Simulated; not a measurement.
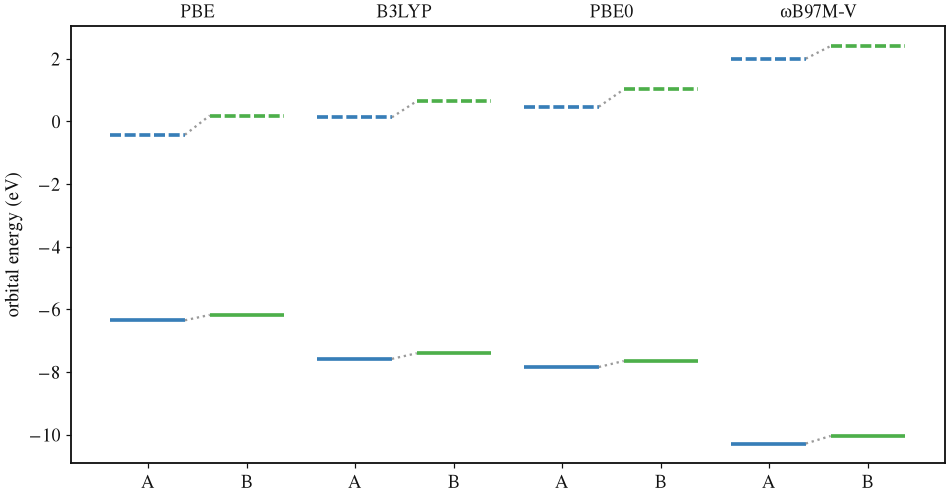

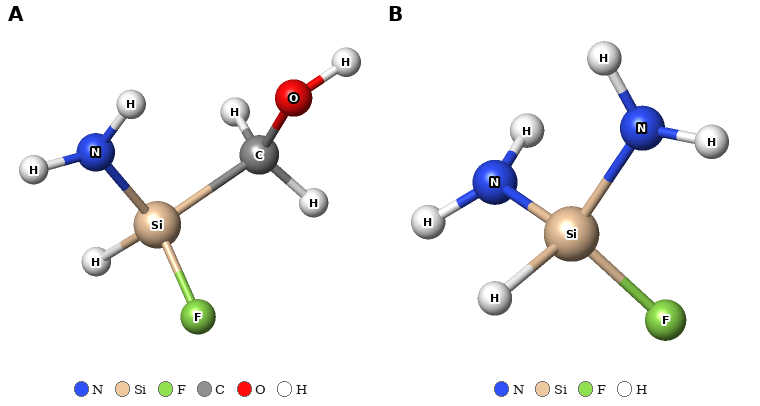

One change: A, CH₆FNOSi (SMILES N[Si@H](F)CO), becomes B, SiN₂H₅F (SMILES N[SiH](N)F). CH₃O (bound through C) on Si is replaced by NH₂. HOMO (solid) and LUMO (dashed) computed in def2-TZVPP at PBE0-D4/def2-TZVP geometries, both minima by their frequencies, gas phase. Empty levels above zero depend strongly on the basis.

Q: What does the change do to HOMO and LUMO?

A: PBE: the HOMO rises by 0.17 eV, the LUMO rises by 0.61 eV, and the separation goes from 5.92 to 6.36 eV. B3LYP: the HOMO rises by 0.18 eV, the LUMO rises by 0.52 eV, and the separation goes from 7.71 to 8.05 eV. PBE0: the HOMO rises by 0.19 eV, the LUMO rises by 0.55 eV, and the separation goes from 8.31 to 8.67 eV. ωB97M-V: the HOMO rises by 0.24 eV, the LUMO rises by 0.40 eV, and the separation goes from 12.28 to 12.45 eV.

Q: Do the functionals agree on the effect?

A: They agree on the direction for both levels; the HOMO shift lies between 0.17 and 0.24 eV and the LUMO shift between 0.40 and 0.61 eV, while the separations themselves differ by up to 6.4 eV between functionals.

Caveats: one conformer of each flexible molecule.
